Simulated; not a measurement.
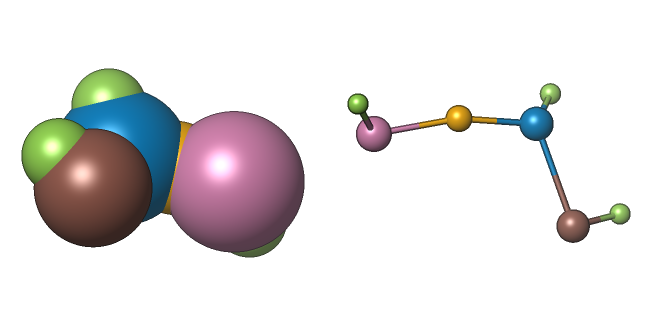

The same structure drawn twice, from different directions. Colours: sulfur brown, silicon blue, oxygen orange, aluminium pink, hydrogen green.

The computed structure is the end point of a PBE0-D4/def2-TZVP optimisation. No frequency run is at hand to confirm it as a minimum.

Give the formula.

AlH₃OSSi, 7 atoms: 1 aluminium, 3 hydrogen, 1 oxygen, 1 sulfur and 1 silicon.

What is the point group of this geometry?

C1.

How many bonds of each kind are drawn?

1 S–Si, 1 O–Si, 1 S–H, 1 Si–H, 1 Al–O, 1 Al–H. Sticks follow a distance rule.

How many sets of symmetry-equivalent atoms are there?

7: 1 S, 1 Si, 1 O, 1 Al, 1 H, 1 H, 1 H.

The PBE0-D4/def2-TZVP run behind this (7 atoms in its input) took 42 s on 2 threads of Arm Neoverse V2. The host was shared, and the program was a development build.
